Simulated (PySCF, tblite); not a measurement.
# C₃H₆BrClSi₂: geometry, infrared bands and NMR shifts

Aim: predict the infrared bands and NMR shifts of C₃H₆BrClSi₂ (`ClC[SiH2]C#C[SiH2]Br`).

Computed with tblite 0.8.0 and PySCF 2.14.0, with density-fitted response routines of our own, on a single molecule in the gas phase. Atoms count from 0, in the outputs and in this text.

**1. Starting geometry**

13 atoms, charge 0, multiplicity 1; geometry from: force field or distance geometry start.

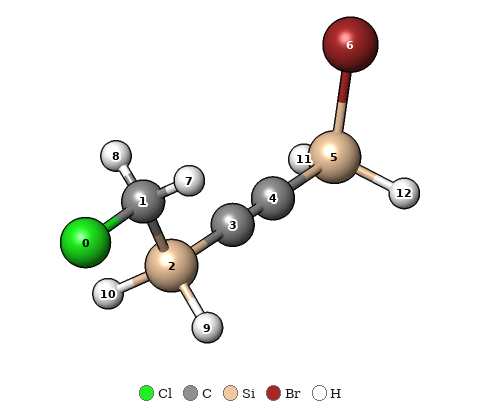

The starting geometry (chlorine green, carbon grey, silicon light orange, bromine red, hydrogen white), atoms numbered.

**2. Geometry optimisation with GFN2-xTB**

Job settings and geometry (Å):

```
{"job": {"kind": "relax", "xc": "GFN2-xTB", "basis": "xTB"}, "charge": 0, "multiplicity": 1}
Cl    -4.097100     0.310200     1.459300
C     -2.339000     0.479400     1.394400
Si    -1.657700    -0.440800    -0.051900
C      0.205000    -0.292400    -0.172800
C      1.401700    -0.210100    -0.221100
Si     3.262300    -0.061900    -0.324400
Br     3.943200     1.176200     1.386600
H     -1.932500     0.086600     2.349200
H     -2.098400     1.539500     1.357700
H     -2.026300    -1.880700     0.023700
H     -2.247900     0.094500    -1.319200
H      3.679200     0.596700    -1.583200
H      3.903100    -1.396600    -0.223200
```

The run is started by

```console
$ OMP_NUM_THREADS=1 python probes_run.py task.json out
```

This one command runs all jobs of the session in turn.

The log of the run:

```text
step      E/eV     max force
  0    -586.22025    2.213
  1    -586.26951    3.083
  2    -586.32569    0.832
  3    -586.33847    0.275
  4    -586.34425    0.172
  5    -586.34951    0.199
  6    -586.35284    0.169
  7    -586.35545    0.108
  8    -586.35701    0.098
  9    -586.35843    0.106
 10    -586.35966    0.109
 11    -586.36055    0.079
 12    -586.36105    0.059
 13    -586.36136    0.046
 14    -586.36162    0.060
 15    -586.36187    0.066
 16    -586.36207    0.046
 17    -586.36221    0.042
 18    -586.36232    0.036
 19    -586.36242    0.029
 20    -586.36251    0.021
 21    -586.36257    0.022
 22    -586.36263    0.026
 23    -586.36270    0.025
 24    -586.36281    0.032
 25    -586.36296    0.037
 26    -586.36315    0.041
 27    -586.36337    0.042
 28    -586.36359    0.050
 29    -586.36381    0.051
 30    -586.36401    0.050
 31    -586.36423    0.050
 32    -586.36451    0.054
 33    -586.36490    0.069
 34    -586.36533    0.062
 35    -586.36564    0.042
 36    -586.36585    0.046
 37    -586.36605    0.047
 38    -586.36632    0.067
 39    -586.36662    0.060
 40    -586.36687    0.039
 41    -586.36703    0.038
 42    -586.36719    0.040
 43    -586.36736    0.049
 44    -586.36749    0.033
 45    -586.36755    0.018
 46    -586.36758    0.017
 47    -586.36760    0.017
 48    -586.36766    0.026
 49    -586.36772    0.026
 50    -586.36777    0.014
 51    -586.36779    0.006
```

Step by step: (not every step is listed)

```tsv
step	energy from step 0 (eV)	largest force (eV/Å)
0	0.0000	2.2127
1	-0.0493	3.0833
2	-0.1054	0.8321
3	-0.1182	0.2746
4	-0.1240	0.1721
5	-0.1293	0.1990
6	-0.1326	0.1694
7	-0.1352	0.1080
8	-0.1368	0.0980
11	-0.1403	0.0786
14	-0.1414	0.0604
17	-0.1420	0.0420
20	-0.1423	0.0207
23	-0.1425	0.0246
26	-0.1429	0.0410
29	-0.1436	0.0513
32	-0.1443	0.0537
35	-0.1454	0.0416
38	-0.1461	0.0666
41	-0.1468	0.0384
44	-0.1472	0.0328
46	-0.1473	0.0172
47	-0.1474	0.0172
48	-0.1474	0.0258
49	-0.1475	0.0258
50	-0.1475	0.0139
51	-0.1475	0.0064
```

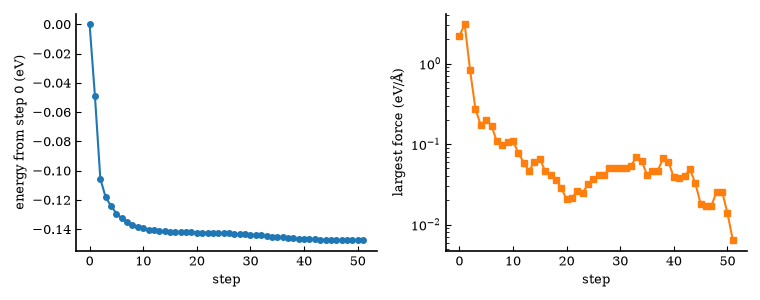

Energy and force, step by step.

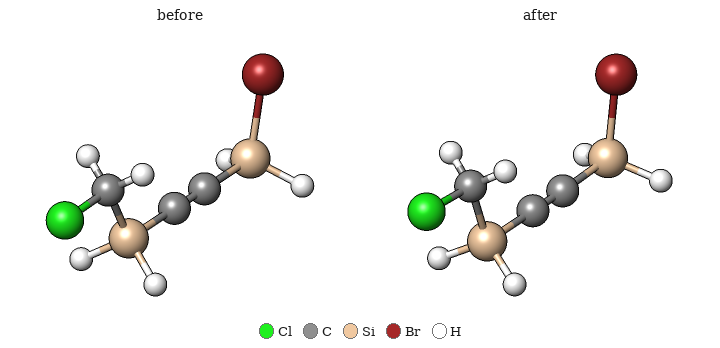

Before and after, at one scale.

Close pairs (by a distance rule), those that changed most:

```tsv
bond	before (Å)	after (Å)	change (Å)
C1–Si2	1.845	1.912	+0.068
Si2–H10	1.497	1.463	-0.034
Si5–H12	1.484	1.455	-0.029
Si5–H11	1.481	1.455	-0.026
C4–Si5	1.869	1.844	-0.026
Si2–H9	1.488	1.464	-0.025
C1–H7	1.110	1.088	-0.022
Cl0–C1	1.767	1.789	+0.022
```

The next job starts from the end point, and lists it.

**3. Infrared spectrum with GFN2-xTB**

Job settings and geometry (Å):

```
{"job": {"kind": "ir", "xc": "GFN2-xTB", "basis": "xTB"}, "charge": 0, "multiplicity": 1}
Cl    -3.983597     0.402208     1.571447
C     -2.205345     0.484202     1.393368
Si    -1.691300    -0.510666    -0.156924
C      0.155617    -0.360322    -0.241948
C      1.361309    -0.262988    -0.298789
Si     3.194923    -0.073182    -0.325259
Br     3.715884     1.188387     1.438711
H     -1.781074     0.086081     2.312439
H     -1.944954     1.538396     1.327113
H     -2.051521    -1.918822     0.014569
H     -2.276070     0.097867    -1.352498
H      3.635302     0.675860    -1.491987
H      3.866437    -1.346536    -0.115297
```

The log of the run:

```text
mode    cm-1     km/mol
  1      -2.5      3.64
  2      24.6      2.07
  3      41.8      0.75
  4      76.2      2.94
  5     117.4      5.49
  6     166.1      6.91
  7     204.4     16.02
  8     247.8      0.03
  9     305.7      4.20
 10     396.2     24.85
 11     457.1     28.35
 12     462.8      3.17
 13     482.5    137.06
 14     542.9     16.22
 15     576.1      0.02
 16     663.8     16.32
 17     682.3    652.38
 18     722.3    396.30
 19     738.6     60.50
 20     751.7    133.77
 21     760.1      1.04
 22     763.6    308.43
 23     871.1    360.17
 24    1088.8      5.10
 25    1189.3      0.23
 26    1432.3      5.28
 27    2244.6      5.16
 28    2259.5    298.44
 29    2263.8    138.55
 30    2329.8    302.08
 31    2342.7    179.62
 32    2993.4      7.45
 33    2996.1      6.24
```

Which atoms move in the most intense modes:

```tsv
cm⁻¹	km/mol	atoms
682	652.4	H9 29 %, H10 29 %, H11 15 %, H12 15 %
722	396.3	H11 28 %, H12 28 %, H9 15 %, H10 15 %
764	308.4	H12 24 %, H11 24 %, H10 16 %, H9 16 %
871	360.2	C3 35 %, C4 34 %, Si5 16 %, Si2 14 %
2260	298.4	H9 60 %, H10 36 %
2264	138.6	H10 61 %, H9 37 %
2330	302.1	H12 50 %, H11 46 %
2343	179.6	H11 51 %, H12 47 %
```

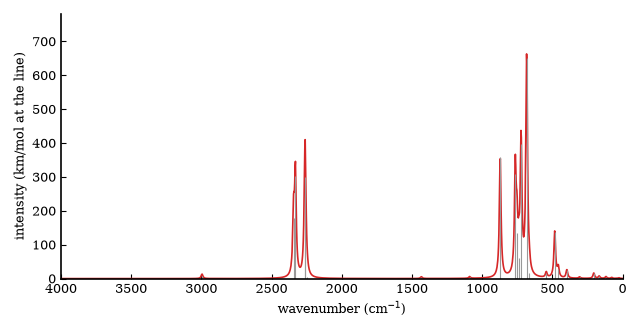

The infrared spectrum from these modes, unscaled. Lines are broadened to a width of 14 cm⁻¹ (Lorentzian).

**4. Shielding tensors: PBE0/pcSseg-1**

Same as in step 3 but for these lines:

```diff
@@ -1,2 +1,2 @@
-{"job": {"kind": "ir", "xc": "GFN2-xTB", "basis": "xTB"}, "charge": 0, "multiplicity": 1}
+{"job": {"kind": "nmr", "xc": "PBE0", "basis": "pcSseg-1"}, "charge": 0, "multiplicity": 1}
 Cl    -3.983597     0.402208     1.571447
```

Level: GIAO PBE0/pcSseg-1 NMR shielding, non-relativistic, gas phase.

The log of the run:

```text
coarse grid: 56848 points
cycle   1  E = -3730.0491809032  dE = -6.990e-01  |g| = 7.740e-01  |ddm| = 3.567e+00
cycle   2  E = -3730.0531734983  dE = -3.993e-03  |g| = 4.898e-01  |ddm| = 9.793e-01
cycle   3  E = -3730.0946227098  dE = -4.145e-02  |g| = 1.445e-01  |ddm| = 6.165e-01
cycle   4  E = -3730.0995991439  dE = -4.976e-03  |g| = 6.153e-02  |ddm| = 1.902e-01
cycle   5  E = -3730.1003472668  dE = -7.481e-04  |g| = 2.594e-02  |ddm| = 5.445e-02
cycle   6  E = -3730.1005155629  dE = -1.683e-04  |g| = 3.576e-03  |ddm| = 2.040e-02
cycle   7  E = -3730.1005184663  dE = -2.903e-06  |g| = 1.357e-03  |ddm| = 4.174e-03
final grid: 114528 points
cycle   8  E = -3730.1005172364  dE =  4.264e-07  |g| = 1.871e-03  |ddm| = 2.987e-03
cycle   9  E = -3730.1005160375  dE =  1.199e-06  |g| = 2.841e-03  |ddm| = 3.904e-03
cycle  10  E = -3730.1005180876  dE = -2.050e-06  |g| = 5.068e-04  |ddm| = 2.411e-03
cycle  11  E = -3730.1005181527  dE = -6.516e-08  |g| = 4.794e-05  |ddm| = 3.542e-04
cycle  12  E = -3730.1005181533  dE = -5.693e-10  |g| = 5.809e-06  |ddm| = 4.732e-05
converged SCF energy = -3730.1005181533

GIAO shielding tensors (ppm)
atom      isotropic    diamagn.    paramagn.     s11        s22        s33       span
  0 Cl     930.114    1142.924    -212.810    822.621    861.214   1106.506    283.885
  1 C      156.044     251.409     -95.365    133.178    139.895    195.059     61.881
  2 Si     418.608     881.406    -462.798    387.390    420.558    447.875     60.484
  3 C       68.283     264.663    -196.380    -24.932    -24.038    253.819    278.750
  4 C       71.429     265.384    -193.955    -30.392    -18.068    262.749    293.141
  5 Si     396.177     879.329    -483.152    376.985    378.463    433.083     56.098
  6 Br    2719.567    3125.530    -405.963   2509.847   2764.884   2883.971    374.124
  7 H       28.455      30.217      -1.762     22.164     28.198     35.002     12.838
  8 H       28.455      30.573      -2.118     22.172     28.196     34.996     12.824
  9 H       27.273      28.435      -1.163     23.572     26.343     31.903      8.330
 10 H       27.273      28.637      -1.364     23.575     26.343     31.901      8.326
 11 H       26.332      27.385      -1.053     21.792     24.663     32.540     10.748
 12 H       26.332      27.090      -0.758     21.793     24.661     32.542     10.749
```

Wall time 81 s (1 thread of Arm Neoverse N1, shared host); peak memory 0.85 GiB.

The references, computed at this level on geometries of the same kind, shield at (ppm): ¹H TMS 31.72, ¹³C TMS 186.9, ²⁹Si TMS 349.2, ³⁵Cl HCl 950, ⁷⁹Br HBr 2622. Their shielding less the atom's gives the shift. The references are single molecules in the gas phase. Atoms listed in one row are averaged.

```tsv
atoms	environment	σ (ppm)	δ (ppm)	δ scaled to CDCl3
C3	alkyne carbon	68.3	118.6	113.9
C4	alkyne carbon	71.4	115.5	110.8
C1	sp3 CH2 bonded to Cl and Si	156.0	30.9	28.2
H11, H12	hydrogen on a silicon bonded to C, Br	26.33	5.38	–
H9, H10	hydrogen on a silicon bonded to 2 C	27.27	4.44	–
H7, H8	hydrogen on an sp3 CH2 bonded to Cl and Si	28.45	3.26	3.18
Cl0	chlorine bonded to C	930	20	–
Si5	silicon bonded to C, Br, 2 H	396.2	-47.0	–
Si2	silicon bonded to 2 C, 2 H	418.6	-69.4	–
Br6	bromine bonded to Si	2720	-98	–
```

The scaled column applies a straight-line fit of computed shieldings to shifts measured in CDCl3, with any fitted terms for Cl, Br or S neighbours (root-mean-square error 0.16 ppm for H, 1.9 ppm for C).

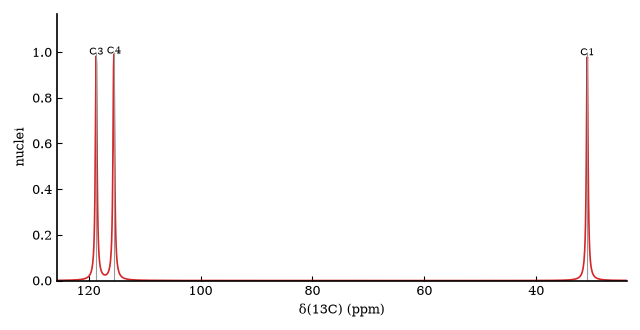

¹³C lines at the computed shifts, without couplings. Lines are broadened to a width of 0.35 ppm (Lorentzian).

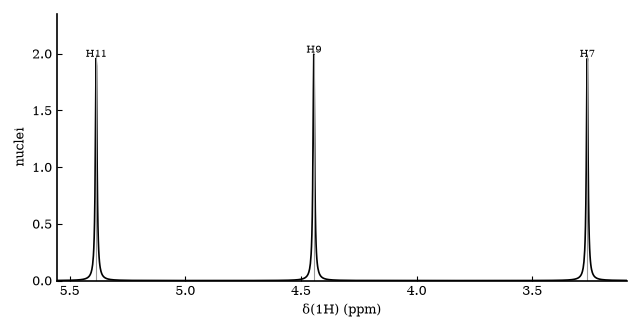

¹H lines at the computed shifts, without couplings. Lines are broadened to a width of 0.01 ppm (Lorentzian).

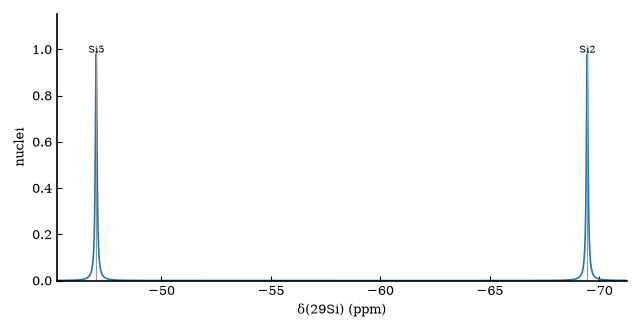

²⁹Si lines at the computed shifts, without couplings. Lines are broadened to a width of 0.09 ppm (Lorentzian).

The run also stored atomic charges by several schemes (e):

```tsv
atoms	Mulliken	IAO	Hirshfeld	ESP fit
Cl0	-0.17	-0.10	-0.07	-0.11
C1	-0.50	-0.53	-0.12	-0.57
Si2	0.73	0.80	0.36	0.59
C3	-0.27	-0.29	-0.13	-0.31
C4	-0.31	-0.32	-0.15	-0.01
Si5	0.75	0.76	0.36	0.16
Br6	-0.36	-0.26	-0.12	-0.15
```

IAO charges:

Cl0 -0.10; C1 -0.53; Si2 0.80; C3 -0.29; C4 -0.32; Si5 0.76; Br6 -0.26; H7 0.18; H8 0.18; H9 -0.10; H10 -0.10; H11 -0.10; H12 -0.10

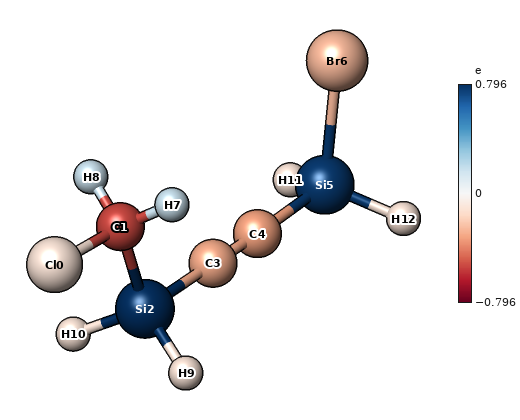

IAO charges, as colours on the atoms.

Mayer bond orders: Cl0–C1 0.95, C1–Si2 0.86, Si2–C3 0.92, C3–C4 2.49, C4–Si5 0.96, Si5–Br6 0.94.

The fields below are evaluated on a grid from the run's orbitals.

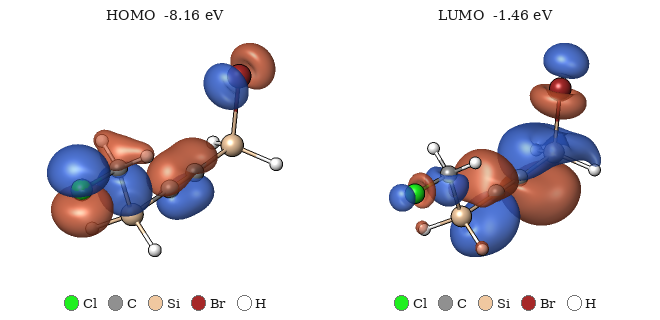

Frontier orbitals at PBE0/pcSseg-1; each surface holds 70 % of the orbital's density, blue and red mark the sign.

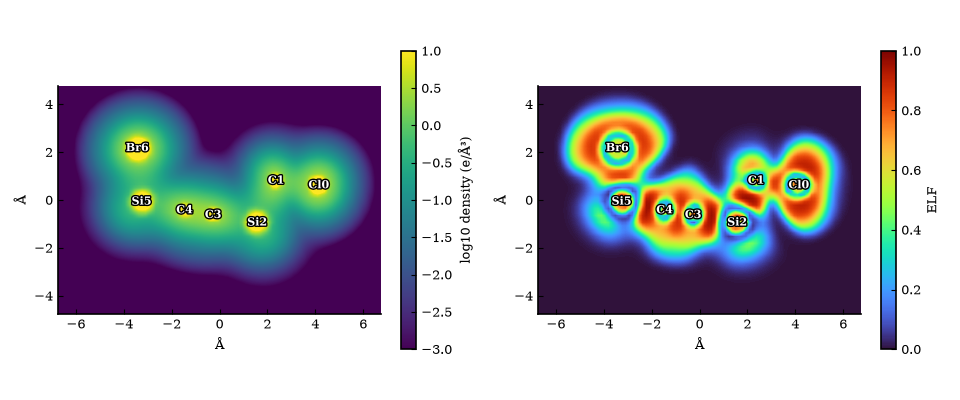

Density (left) and ELF (right) in a plane through or near 7 of the atoms.

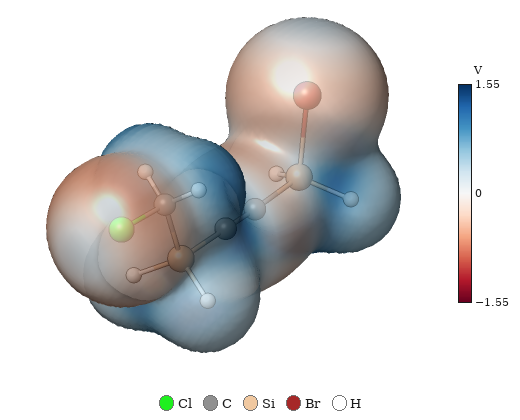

Electrostatic potential on the surface of density 0.002 e/bohr³; red is low, blue high. It runs from -0.61 V near Cl0 to 1.55 V near H12.

**5. Results**

| quantity | value |
| --- | --- |
| strongest single infrared mode (GFN2-xTB) | 682 cm⁻¹, 652 km/mol |
| zero-point energy (GFN2-xTB) | 44.6 kcal/mol |
| ¹³C shifts against TMS (PBE0/pcSseg-1) | 118.6, 115.5, 30.9 ppm |
| ¹H shifts against TMS (PBE0/pcSseg-1, means over atoms taken as alike) | 5.38, 4.44, 3.26 ppm |
| ³⁵Cl shifts against HCl (PBE0/pcSseg-1) | 20 ppm |
| ²⁹Si shifts against TMS (PBE0/pcSseg-1) | -47.0, -69.4 ppm |
| ⁷⁹Br shifts against HBr (PBE0/pcSseg-1) | -98 ppm |
| surface potential, least and greatest | -0.61 V and 1.55 V |

Relaxing lowered the energy by 0.148 eV in 51 steps; the close pair that moved most is C1–Si2, from 1.845 to 1.912 Å. The lowest mode is slightly imaginary (2i cm⁻¹), a soft motion within the noise of the Hessian, so the minimum is not strictly shown. The strongest single mode, at 682 cm⁻¹, is carried by H9, H10, H11, H12. GFN2-xTB is a fitted tight-binding method: band positions and strengths are rough. Its intensities can rank the bands wrongly. At PBE0/pcSseg-1: Shielding is most anisotropic at Br6 (span 374 ppm, paramagnetic term -406 ppm). At PBE0/pcSseg-1, counted by nearest atom on the grid, the HOMO lies on Cl0 38 %; C1, C3, C4 about 12 % each, the LUMO on C3, C4 about 22 % each; Si5 14 %. Spin-orbit coupling is left out, which matters for shieldings and couplings at and beside the heavy atoms.
